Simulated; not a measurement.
# YSc3: candidate structures, part 2 of 3

2 trial structures of YSc3 are relaxed, then compared.

DFT PBE, scalar-relativistic, plane waves, PAW. The steps go on from the part before.

## Step 4: The relaxation (candidate A)

The input, input.yaml:

```yaml
crystal:
  lattice:
    - [4.7289628684, 0.0, 0.0]
    - [0.0, 4.7289628684, 0.0]
    - [0.0, 0.0, 4.7289628684]
  atoms:
    - { symbol: "Y", position: [0.0, 0.0, 0.0] }
    - { symbol: Sc, position: [0.0, 0.5, 0.5] }
    - { symbol: Sc, position: [0.5, 0.0, 0.5] }
    - { symbol: Sc, position: [0.5, 0.5, 0.0] }
basis:
  ecutwfc: 420
kpoints:
  mp_grid: { grid: [10, 10, 10] }
hamiltonian:
  xc: pbe
scf:
  occupations: { method: gaussian, width: 0.1 }
output:
  forces: true
  stress: true
  eigenvalues: true
relax:
  adjacent_minimum: "off"
  f_tol: 0.01
  max_steps: 80
  cell: { stress_tol: 0.05 }
```

Started as:

```sh
$ dft run input.yaml --threads 1 --pin off --max-ram 2560MiB --backend cpu --events-out ev --progress --plain --runs-dir out
```

Standard output, cut to the lines that bear on the results:

```text
Warning: RAYON_NUM_THREADS=1 ignored (pool sized by the plan → 1); use --threads N
[...]
Pseudopotentials: kind: paw
Pseudopotential: Y, paw, valence charge 11, recommended cutoff 420 eV (normal), Y.paw
Pseudopotential: Sc, paw, valence charge 11, recommended cutoff 420 eV (normal), Sc.paw
Functional definition: PBE
[...]
Crystal: 4 atoms, lattice volume = 105.754 Å³
[...]
  cell:  # Å, volume = 106.1808 Å³
    - [4.735313127713378, 0.0, 3.209883240645393e-35]
    - [0.0, 4.735313127713378, 0.0]
    - [3.209883240645393e-35, 0.0, 4.735313127713378]
  atoms:
    - { symbol: Y, position: [1.9223009144571067e-36, -2.3863045834639945e-37, -1.8560146760275513e-37] }
    - { symbol: Sc, position: [-1.3124675209051968e-36, 0.5, 0.5] }
    - { symbol: Sc, position: [0.5, -1.325724768591108e-37, 0.5] }
    - { symbol: Sc, position: [0.5, 0.5, 1.3257247685911136e-37] }
```

Run time: 24 s. Hardware: 1 thread of Arm Neoverse V2, shared host; peak memory 0.43 GiB.

The steps of the relaxation:

| step | energy from step 1 (eV/cell) | largest force component (eV/Å) | pressure (GPa) | volume (Å³) |
| --- | --- | --- | --- | --- |
| 1 | 0.0000 | 0.0000 | 0.16 | 105.75 |
| 2 | -0.0001 | 0.0000 | -0.03 | 106.18 |
| 3 | -0.0002 | 0.0000 | -0.03 | 106.18 |

Step 1 is the start. Step 3 repeats the geometry before it on a plane-wave basis chosen anew for that cell, so its energy need not be comparable with the rows above.

|  | before | after | change |
| --- | --- | --- | --- |
| a (Å) | 4.729 | 4.735 | +0.1 % |
| b (Å) | 4.729 | 4.735 | +0.1 % |
| c (Å) | 4.729 | 4.735 | +0.1 % |
| volume (Å³/atom) | 26.44 | 26.55 | +0.4 % |
| shortest distance (Å) | 3.344 | 3.348 | +0.1 % |
| space group (0.01 Å) | Pm-3m | Pm-3m | same |

Forces and stress were held to the start's 48 operations: a distortion of lower symmetry was not tested.

## Step 5: Candidate B: Cu3Au (L1_2) type (Pm-3m, No. 221)

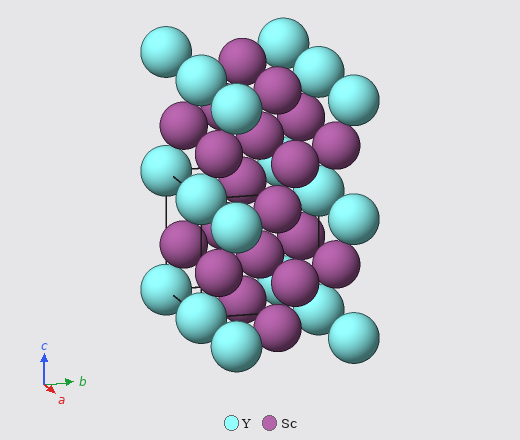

The start of candidate B, seen slightly off an axis (yttrium light teal, scandium pink); 2×1×2 cells, with atoms on the faces drawn twice.

```cif
data_structure
_symmetry_space_group_name_H-M 'Pm-3m'
_symmetry_Int_Tables_number 221
_cell_length_a 4.3572
_cell_length_b 4.3572
_cell_length_c 4.3572
_cell_angle_alpha 90.000
_cell_angle_beta 90.000
_cell_angle_gamma 90.000
_cell_volume 82.72
loop_
_atom_site_label
_atom_site_type_symbol
_atom_site_symmetry_multiplicity
_atom_site_Wyckoff_symbol
_atom_site_fract_x
_atom_site_fract_y
_atom_site_fract_z
_atom_site_occupancy
Y1 Y 1 a 0.00000 0.00000 0.00000 1
Sc1 Sc 3 c 0.00000 0.50000 0.50000 1
```

## Step 6: Quick check of gap, pressure and forces (candidate B)

The input, input.yaml:

```yaml
crystal:
  lattice:
    - [4.3571567647, 0.0, 0.0]
    - [0.0, 4.3571567647, 0.0]
    - [0.0, 0.0, 4.3571567647]
  atoms:
    - { symbol: "Y", position: [0.0, 0.0, 0.0] }
    - { symbol: Sc, position: [0.0, 0.5, 0.5] }
    - { symbol: Sc, position: [0.5, 0.0, 0.5] }
    - { symbol: Sc, position: [0.5, 0.5, 0.0] }
basis:
  ecutwfc: 420
kpoints:
  mp_grid: { grid: [4, 4, 4] }
hamiltonian:
  xc: pbe
scf:
  occupations: { method: gaussian, width: 0.1 }
  lower_state_search: "off"
output:
  forces: true
  stress: true
  eigenvalues: true
```

Started as:

```sh
$ dft run input.yaml --threads 1 --pin off --max-ram 2560MiB --backend cpu --events-out ev --progress --plain --runs-dir out
```

Standard output, cut to the lines that bear on the results:

```text
Warning: RAYON_NUM_THREADS=1 ignored (pool sized by the plan → 1); use --threads N
[...]
Pseudopotentials: kind: paw
Pseudopotential: Y, paw, valence charge 11, recommended cutoff 420 eV (normal), Y.paw
Pseudopotential: Sc, paw, valence charge 11, recommended cutoff 420 eV (normal), Sc.paw
Functional definition: PBE
[...]
Crystal: 4 atoms, lattice volume = 82.720 Å³
[...]
--- Forces (eV/Å), atoms counted from 1 ---
  atom   1  Y     -0.00000000     0.00000000     0.00000000
  atom   2  Sc     0.00000000     0.00000000     0.00000000
  atom   3  Sc    -0.00000000    -0.00000000    -0.00000000
  atom   4  Sc    -0.00000000     0.00000000     0.00000000
[...]
--- Stress (GPa, compression-positive) ---
       17.579814       0.000000       0.000000
        0.000000      17.579814       0.000000
        0.000000       0.000000      17.579814
  P = ⅓ Tr σ = 17.5798 GPa (175.798 kbar)
--- Band table (eV; the first three rows and the last of 10) ---
[...]
```

It took 1.3 s on 1 thread of Arm Neoverse V2, shared host; peak memory 0.32 GiB.

Read-out: pressure 17.6 GPa, largest force 0.00 eV/Å, gap on this mesh none (metal). Stress or forces are large, so a loose relaxation on a coarse mesh comes first.

## Step 7: A loose first relaxation (candidate B)

Edit input.yaml of step 6 so:

```diff
@@ -23 +23,6 @@
   eigenvalues: true
+relax:
+  adjacent_minimum: "off"
+  f_tol: 0.04
+  max_steps: 70
+  cell: { stress_tol: 0.4 }
```

Started as:

```sh
$ dft run input.yaml --threads 1 --pin off --max-ram 2560MiB --backend cpu --events-out ev --progress --plain --runs-dir out
```

Standard output:

```text
Warning: RAYON_NUM_THREADS=1 ignored (pool sized by the plan → 1); use --threads N
Engine: dft, aarch64-unknown-linux-gnu
Pseudopotentials: kind: paw
Pseudopotential: Y, paw, valence charge 11, recommended cutoff 420 eV (normal), Y.paw
Pseudopotential: Sc, paw, valence charge 11, recommended cutoff 420 eV (normal), Sc.paw
Functional definition: PBE
  parameter kappa = 0.804
  parameter beta = 0.06672455060314922
  exchange = pbe_x(kappa = kappa, mu = beta*pi^2/3)
  correlation = pbe_c(beta = beta)
Crystal: 4 atoms, lattice volume = 82.720 Å³
Basis set: ecut = 420 eV, 1647 PW (Γ), exchange–correlation on 60×60×60 points (8 copies of the dense FFT grid, shifted against one another)
Bands: 27, of which v1, the nominal top of the filled ones, is band 22 counted from 1 (21 counted from 0)
Symmetry: 48 space group operations
Space group: Pm-3m (ITA 221), of the structure as read, at distance tolerance 4.4e-5 Å
k-points: 10 of 64
Non-local potential: Y, projectors of the file, l = 0: 3, l = 1: 2, l = 2: 2, l = 3: 1
Non-local potential: Sc, projectors of the file, l = 0: 3, l = 1: 2, l = 2: 3, l = 3: 1
PAW form: soft (Blöchl's): semilocal exchange-correlation on the pseudo side does not see the compensation charge
PAW one-centre angular grid: Y, 590 points (default); XC on 64 Gauss nodes
PAW one-centre angular grid: Sc, 590 points (default); XC on 64 Gauss nodes
Initial density: superposition of atomic densities (neutral atoms: chi_scale 0, normalization atom), corrected by the library's trained network
Initial wavefunctions: pseudopotential atomic-orbital guess
Functional: x = pbe(κ = 0.804, μ = 0.2195149727645171), c = pbe(β = 0.06672455060314922)
SCF iter   1: F=—  HF=-10254.778217 eV  |F-HF|=—  |Δ(HF+E_count)|=         —  Δρ=5.18e-3  dr2=2.69e-2  ethr=1.77e-3  ⟨swp⟩=4.8  Hψ=1127  notcnv=0
preconditioner: auto → Kerker (q_TF=auto, 2.456 Å⁻¹)  [metal: Δε(μ)=0.035 eV  Ē_g=2.373 eV  σ=0.100 eV  W_gap=0.20  n_scr=18 (ndim 8)  ℏωp=14.1 eV  f_vac=0.000  D(μ)=6.02/eV (n_scr^D=80)]
SCF iter   2: F=—  HF=-10254.775129 eV  |F-HF|=—  |Δ(HF+E_count)|=   3.09e-3  Δρ=3.08e-3  dr2=8.59e-3  ethr=6.12e-5  ⟨swp⟩=1.0  Hψ=350  notcnv=0
SCF iter   3: F=—  HF=-10254.774182 eV  |F-HF|=—  |Δ(HF+E_count)|=   9.47e-4  Δρ=6.75e-4  dr2=5.38e-4  ethr=1.95e-5  ⟨swp⟩=1.7  Hψ=285  notcnv=0
SCF iter   4: F=—  HF=-10254.774093 eV  |F-HF|=—  |Δ(HF+E_count)|=   8.93e-5  Δρ=1.80e-4  dr2=1.99e-5  ethr=1.22e-6  ⟨swp⟩=2.0  Hψ=303  notcnv=0
SCF iter   5: F=—  HF=-10254.773903 eV  |F-HF|=—  |Δ(HF+E_count)|=   1.90e-4  Δρ=3.67e-5  dr2=8.53e-7  ethr=4.53e-8  ⟨swp⟩=2.6  Hψ=450  notcnv=0
SCF iter   6: F=-10254.773903 eV  HF=-10254.773903 eV  |F-HF|=5.32e-8  |Δ(HF+E_count)|=   2.75e-8  Δρ=8.67e-6  dr2=8.67e-8  ethr=2.27e-10  ⟨swp⟩=5.7  Hψ=994  notcnv=0
SCF 1 converged in 6 iterations: F = -10254.773903 eV  dr2 = 8.67e-8
relax step   1: F+E_penalty+E_count = -10254.77390261 eV  Δ(F+E_penalty+E_count) = +0.000e0 eV  max|allowed force component| = 2.922e-29 eV/Å  Δτ_max = 0.0000 Å  P = +17.580 GPa  Ω = 82.720 Å³  (6 SCF iters, dr2 threshold 1.00e-7 eV, accepted)
Crystal: 4 atoms, lattice volume = 95.417 Å³
Basis set: ecut = 420 eV, 1863 PW (Γ), exchange–correlation on 60×60×60 points (8 copies of the dense FFT grid, shifted against one another)
Initial density: handed on by an earlier stage of this run
Initial wavefunctions: those handed on with the density
iter 1 solved again at ethr=3.44e-5 eV; its pass at ethr=3.10e-3 eV (dr2=1.52e-2 eV) is discarded
SCF iter   1: F=—  HF=-10255.673345 eV  |F-HF|=—  |Δ(HF+E_count)|=         —  Δρ=2.90e-3  dr2=1.55e-2  ethr=3.44e-5  ⟨swp⟩=1.1  Hψ=1469  notcnv=0
preconditioner: auto → Kerker (q_TF=auto, 2.398 Å⁻¹)  [metal: Δε(μ)=0.043 eV  Ē_g=2.153 eV  σ=0.100 eV  W_gap=0.24  n_scr=26 (ndim 8)  ℏωp=13.2 eV  f_vac=0.000  D(μ)=5.78/eV (n_scr^D=56)]
SCF iter   2: F=—  HF=-10255.672404 eV  |F-HF|=—  |Δ(HF+E_count)|=   9.41e-4  Δρ=1.69e-3  dr2=3.99e-3  ethr=3.44e-5  ⟨swp⟩=2.0  Hψ=307  notcnv=0
SCF iter   3: F=—  HF=-10255.672320 eV  |F-HF|=—  |Δ(HF+E_count)|=   8.39e-5  Δρ=4.12e-4  dr2=3.07e-4  ethr=9.06e-6  ⟨swp⟩=2.2  Hψ=450  notcnv=0
SCF iter   4: F=—  HF=-10255.672765 eV  |F-HF|=—  |Δ(HF+E_count)|=   4.46e-4  Δρ=1.53e-4  dr2=2.42e-5  ethr=6.98e-7  ⟨swp⟩=2.0  Hψ=317  notcnv=0
SCF iter   5: F=—  HF=-10255.672766 eV  |F-HF|=—  |Δ(HF+E_count)|=   6.86e-7  Δρ=2.39e-5  dr2=7.42e-7  ethr=5.49e-8  ⟨swp⟩=2.0  Hψ=318  notcnv=0
SCF iter   6: F=-10255.672766 eV  HF=-10255.672766 eV  |F-HF|=3.51e-8  |Δ(HF+E_count)|=   8.40e-8  Δρ=7.12e-6  dr2=5.35e-8  ethr=9.09e-10  ⟨swp⟩=4.8  Hψ=979  notcnv=0
SCF 2 converged in 6 iterations: F = -10255.672766 eV  dr2 = 5.35e-8
relax step   2: F+E_penalty+E_count = -10255.67276598 eV  Δ(F+E_penalty+E_count) = -8.989e-1 eV  max|allowed force component| = 1.308e-29 eV/Å  Δτ_max = 0.0000 Å  P = +6.093 GPa  Ω = 95.417 Å³  energy of the carried Pulay correction = -1.801e-3 eV  (6 SCF iters, dr2 threshold 4.00e-7 eV, accepted)
Crystal: 4 atoms, lattice volume = 103.851 Å³
Basis set: ecut = 420 eV, 2007 PW (Γ), exchange–correlation on 60×60×60 points (8 copies of the dense FFT grid, shifted against one another)
iter 1 solved again at ethr=1.49e-5 eV; its pass at ethr=3.10e-3 eV (dr2=6.58e-3 eV) is discarded
SCF iter   1: F=—  HF=-10255.853421 eV  |F-HF|=—  |Δ(HF+E_count)|=         —  Δρ=1.62e-3  dr2=6.66e-3  ethr=1.49e-5  ⟨swp⟩=1.0  Hψ=1507  notcnv=0
preconditioner: auto → Kerker (q_TF=auto, 2.364 Å⁻¹)  [metal: Δε(μ)=0.046 eV  Ē_g=2.040 eV  σ=0.100 eV  W_gap=0.25  n_scr=26 (ndim 8)  ℏωp=12.6 eV  f_vac=0.000  D(μ)=7.13/eV (n_scr^D=80)]
SCF iter   2: F=—  HF=-10255.852827 eV  |F-HF|=—  |Δ(HF+E_count)|=   5.94e-4  Δρ=9.68e-4  dr2=1.60e-3  ethr=1.49e-5  ⟨swp⟩=2.0  Hψ=308  notcnv=0
SCF iter   3: F=—  HF=-10255.852726 eV  |F-HF|=—  |Δ(HF+E_count)|=   1.01e-4  Δρ=2.89e-4  dr2=1.58e-4  ethr=3.64e-6  ⟨swp⟩=2.2  Hψ=372  notcnv=0
SCF iter   4: F=—  HF=-10255.853714 eV  |F-HF|=—  |Δ(HF+E_count)|=   9.88e-4  Δρ=9.51e-5  dr2=1.11e-5  ethr=3.59e-7  ⟨swp⟩=2.0  Hψ=319  notcnv=0
SCF iter   5: F=-10255.853713 eV  HF=-10255.853713 eV  |F-HF|=9.78e-8  |Δ(HF+E_count)|=   5.70e-7  Δρ=1.37e-5  dr2=2.85e-7  ethr=9.09e-10  ⟨swp⟩=3.2  Hψ=1021  notcnv=0
SCF 3 converged in 5 iterations: F = -10255.853713 eV  dr2 = 2.85e-7
relax step   3: F+E_penalty+E_count = -10255.85371285 eV  Δ(F+E_penalty+E_count) = -1.809e-1 eV  max|allowed force component| = 4.930e-29 eV/Å  Δτ_max = 0.0000 Å  P = +1.095 GPa  Ω = 103.851 Å³  energy of the carried Pulay correction = -2.792e-3 eV  (5 SCF iters, dr2 threshold 4.00e-7 eV, accepted)
Crystal: 4 atoms, lattice volume = 105.900 Å³
Basis set: ecut = 420 eV, 2103 PW (Γ), exchange–correlation on 60×60×60 points (8 copies of the dense FFT grid, shifted against one another)
iter 1 solved again at ethr=8.27e-7 eV; its pass at ethr=3.10e-3 eV (dr2=3.64e-4 eV) is discarded
SCF iter   1: F=—  HF=-10255.860041 eV  |F-HF|=—  |Δ(HF+E_count)|=         —  Δρ=3.66e-4  dr2=3.69e-4  ethr=8.27e-7  ⟨swp⟩=2.0  Hψ=1558  notcnv=0
preconditioner: auto → Kerker (q_TF=auto, 2.357 Å⁻¹)  [metal: Δε(μ)=0.040 eV  Ē_g=2.019 eV  σ=0.100 eV  W_gap=0.22  n_scr=26 (ndim 8)  ℏωp=12.5 eV  f_vac=0.000  D(μ)=7.55/eV (n_scr^D=80)]
SCF iter   2: F=—  HF=-10255.861105 eV  |F-HF|=—  |Δ(HF+E_count)|=   1.06e-3  Δρ=2.15e-4  dr2=7.98e-5  ethr=8.27e-7  ⟨swp⟩=2.0  Hψ=309  notcnv=0
SCF iter   3: F=—  HF=-10255.861100 eV  |F-HF|=—  |Δ(HF+E_count)|=   5.10e-6  Δρ=6.98e-5  dr2=9.20e-6  ethr=1.81e-7  ⟨swp⟩=2.0  Hψ=313  notcnv=0
SCF iter   4: F=—  HF=-10255.861099 eV  |F-HF|=—  |Δ(HF+E_count)|=   1.23e-6  Δρ=2.19e-5  dr2=6.35e-7  ethr=2.09e-8  ⟨swp⟩=2.0  Hψ=319  notcnv=0
SCF iter   5: F=-10255.861099 eV  HF=-10255.861099 eV  |F-HF|=1.13e-8  |Δ(HF+E_count)|=   4.01e-8  Δρ=4.06e-6  dr2=2.22e-8  ethr=9.09e-10  ⟨swp⟩=3.0  Hψ=752  notcnv=0
SCF 4 converged in 5 iterations: F = -10255.861099 eV  dr2 = 2.22e-8
relax step   4: F+E_penalty+E_count = -10255.86109893 eV  Δ(F+E_penalty+E_count) = -7.386e-3 eV  max|allowed force component| = 8.480e-30 eV/Å  Δτ_max = 0.0000 Å  P = +0.107 GPa  Ω = 105.900 Å³  energy of the carried Pulay correction = -3.012e-3 eV  (5 SCF iters, dr2 threshold 4.00e-7 eV, accepted)
Basis set: ecut = 420 eV, 2103 PW (Γ), exchange–correlation on 64×64×64 points (8 copies of the dense FFT grid, shifted against one another)
Initial wavefunctions: pseudopotential atomic-orbital guess (no wavefunctions were taken with the density)
iter 1 solved again at ethr=3.24e-7 eV; its pass at ethr=3.10e-3 eV (dr2=1.43e-4 eV) is discarded
SCF iter   1: F=—  HF=-10255.863237 eV  |F-HF|=—  |Δ(HF+E_count)|=         —  Δρ=1.91e-4  dr2=4.44e-6  ethr=3.24e-7  ⟨swp⟩=3.0  Hψ=1739  notcnv=0
preconditioner: auto → Kerker (q_TF=auto, 2.357 Å⁻¹)  [metal: Δε(μ)=0.037 eV  Ē_g=2.020 eV  σ=0.100 eV  W_gap=0.20  n_scr=26 (ndim 8)  ℏωp=12.5 eV  f_vac=0.000  D(μ)=7.59/eV (n_scr^D=80)]
SCF iter   2: F=—  HF=-10255.863206 eV  |F-HF|=—  |Δ(HF+E_count)|=   3.04e-5  Δρ=1.01e-4  dr2=1.24e-6  ethr=1.01e-8  ⟨swp⟩=1.4  Hψ=276  notcnv=0
SCF iter   3: F=—  HF=-10255.863209 eV  |F-HF|=—  |Δ(HF+E_count)|=   2.45e-6  Δρ=6.25e-6  dr2=4.50e-8  ethr=2.82e-9  ⟨swp⟩=2.0  Hψ=336  notcnv=0
SCF iter   4: F=-10255.863209 eV  HF=-10255.863209 eV  |F-HF|=1.09e-10  |Δ(HF+E_count)|=   9.16e-9  Δρ=1.15e-6  dr2=1.39e-9  ethr=5.82e-12  ⟨swp⟩=2.8  Hψ=887  notcnv=0
SCF 5 converged in 4 iterations: F = -10255.863209 eV  dr2 = 1.39e-9
relax step   5: F+E_penalty+E_count = -10255.86320864 eV  Δ(F+E_penalty+E_count) = -2.110e-3 eV  max|allowed force component| = 2.992e-29 eV/Å  Δτ_max = 0.0000 Å  P = +0.122 GPa  Ω = 105.900 Å³  stress off target by 1.22e-1 GPa  SCF on the basis re-selected at this cell (its energy is not comparable with the rows above)  (4 SCF iters)
basis re-selected at this cell: Δ(F+E_penalty+E_count) = -2.110e-3 eV, ΔP = +0.015 GPa vs the last step (what re-selecting the basis moved, of the pressure what is left beyond the Pulay correction that the steps carried, after the strain that the cell walked since its last selection, with what the two solves' SCF thresholds leave and, on support functions, any second-order correction that the steps lacked; it is no measure of the basis error at this ecutwfc). The dense FFT grid was sized anew with the basis: this SCF ran on 32×32×32 points, the steps before it on 30×30×30, so part of this shift can come from that change (see relax.cell in the input reference). This SCF's stress stands 1.22e-1 GPa from its target on what of the cell is left free (relax.cell.stress_tol is 4.00e-1 GPa) and its largest allowed force component is 2.99e-29 eV/Å (relax.f_tol is 4.00e-2 eV/Å): within both
SCF converged after 4 iterations
Free energy (F): -10255.863209 eV
Harris-Foulkes:  -10255.863209 eV  (|F-HF|=1.09e-10)
Internal energy: -10255.825249 eV  (E = F + TS)
E sigma→0 (E₀):  -10255.844229 eV
Entropy (-TS):   -0.037959 eV (-9.490 meV/atom)
Fermi energy:    9.464602 eV
--- Per-component energies (eV) ---
  E_band       = -623.213941
  E_kinetic    = 1086.016841
  E_local      = -3153.295704  (includes V_loc(G=0)·N_el)
  E_nonlocal   = 300.400720
  E_hartree    = 1065.063095
  E_xc         = -485.131085
  E_vxc        = -584.930794  (∫ρ·V_xc dr)
  E_paw        = -5691.898026  (= ΣΔE_a)
  E_vpaw       = -401.532499  (= ΣTr[D̂ρ^β])
  E_aug_tail   = 0.000035  (compensation charges beyond the density's cutoff)
  E_ewald      = -3376.981126
  E_smearing   = -0.037959  (= −TS)
  E_closure    = 0.000000  (closes the sum)
  Σ components = -10255.863209   (vs F -10255.863209, Δ=0.00e0)
--- Forces (eV/Å), atoms counted from 1 ---
  atom   1  Y     -0.00000000     0.00000000    -0.00000000
  atom   2  Sc     0.00000000    -0.00000000     0.00000000
  atom   3  Sc    -0.00000000     0.00000000    -0.00000000
  atom   4  Sc     0.00000000     0.00000000    -0.00000000
  max |Σ_I F_I| component: 2.76e-29 eV/Å
--- Stress (GPa, compression-positive) ---
        0.122176      -0.000000       0.000000
       -0.000000       0.122176       0.000000
        0.000000       0.000000       0.122176
  P = ⅓ Tr σ = 0.1222 GPa (1.222 kbar)
--- Band table (eV; the first three rows and the last of 10) ---
  k-point 0: bands = ["-40.1284", "-40.0848", "-40.0848", "-32.7810", "-18.8404", "-18.8404", "-18.8404", "-18.7218", "-18.7218", "-18.7218", "-18.6245", "-18.6245", "-18.6245", "-12.8178", "-12.8178", "-12.8178", "4.3756", "7.6800", "7.6800", "8.1327", "8.7257", "8.7257", "8.7257", "10.9836", "10.9836", "10.9836", "11.3777"]
  k-point 1: bands = ["-40.1228", "-40.0903", "-40.0847", "-32.7810", "-18.8226", "-18.8226", "-18.8120", "-18.7281", "-18.7281", "-18.7236", "-18.6548", "-18.6354", "-18.6354", "-12.8328", "-12.8202", "-12.8202", "4.8933", "7.5279", "8.0393", "8.3920", "8.9503", "8.9503", "8.9874", "10.5596", "10.6339", "10.6339", "10.7861"]
  k-point 2: bands = ["-40.1137", "-40.0993", "-40.0847", "-32.7810", "-18.7974", "-18.7974", "-18.7605", "-18.7418", "-18.7418", "-18.7255", "-18.7082", "-18.6464", "-18.6464", "-12.8477", "-12.8227", "-12.8227", "6.1844", "6.2928", "8.5317", "8.9193", "9.4917", "9.4917", "9.6697", "9.7238", "9.7583", "9.7583", "10.9491"]
  k-point 9: bands = ["-40.0990", "-40.0990", "-40.0990", "-32.7801", "-18.8853", "-18.8394", "-18.8394", "-18.8394", "-18.6512", "-18.6512", "-18.6512", "-18.6169", "-18.6169", "-12.8290", "-12.8290", "-12.8290", "7.4760", "7.4760", "7.4760", "7.9411", "9.4948", "9.8878", "9.8878", "9.8878", "10.7603", "10.7603", "10.7603"]
--- Relaxed structure (4 steps of the walk, 4 accepted, 1 SCFs on fresh bases) ---
  F+E_penalty+E_count = -10255.86320864 eV   max|allowed force component| = 2.992e-29 eV/Å   (the final SCF, on the basis selected at the relaxed cell)
  cell:  # Å, volume = 105.8996 Å³
    - [4.7311291965636375, -2.1857298691769725e-33, 0.0]
    - [-6.449859136671837e-34, 4.7311291965636375, -9.62964972193618e-35]
    - [-7.703719777548943e-34, -3.530871564709932e-34, 4.7311291965636375]
  atoms:
    - { symbol: Y, position: [3.4532445154573904e-37, 5.467637145726641e-37, 4.028785265211871e-37] }
    - { symbol: Sc, position: [-3.453244512886341e-37, 0.5, 0.5] }
    - { symbol: Sc, position: [0.5, -3.7410148899262914e-37, 0.5] }
    - { symbol: Sc, position: [0.5, 0.5, -2.877703760836913e-37] }
```

Wall time 6.7 s (1 thread of Arm Neoverse V2, shared host); peak memory 0.35 GiB.

Relaxation path:

```csv
step,energy from step 1 (eV/cell),largest force component (eV/Å),pressure (GPa),volume (Å³)
1,0.0000,0.0000,17.58,82.72
2,-0.8989,0.0000,6.09,95.42
3,-1.0798,0.0000,1.09,103.85
4,-1.0872,0.0000,0.11,105.90
5,-1.0893,0.0000,0.12,105.90
```

Step 1 is the start. Step 5 repeats the geometry before it on a plane-wave basis chosen anew for that cell, so its energy need not be comparable with the rows above.

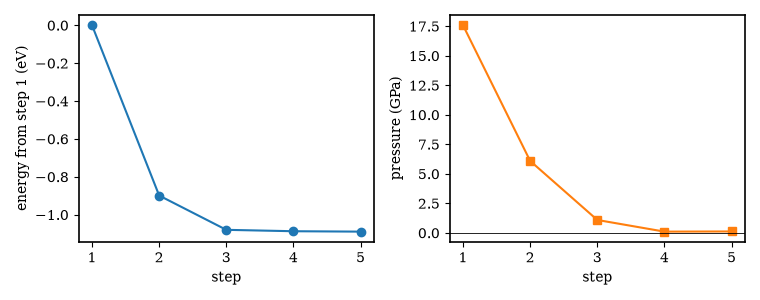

Energy and pressure along the relaxation.

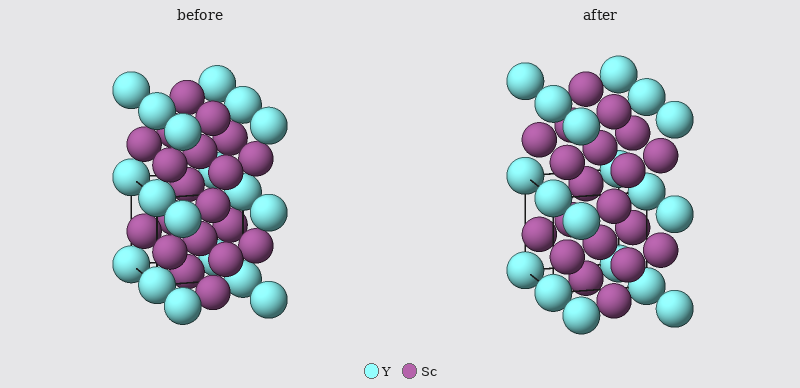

Before and after, at one scale.

|  | before | after | change |
| --- | --- | --- | --- |
| a (Å) | 4.357 | 4.731 | +8.6 % |
| b (Å) | 4.357 | 4.731 | +8.6 % |
| c (Å) | 4.357 | 4.731 | +8.6 % |
| volume (Å³/atom) | 20.68 | 26.47 | +28.0 % |
| shortest distance (Å) | 3.081 | 3.345 | +8.6 % |
| space group (0.01 Å) | Pm-3m | Pm-3m | same |

The run keeps the 48 symmetry operations of the start, so it could not have lowered the symmetry.

(Part 2 of 3 ends here.)
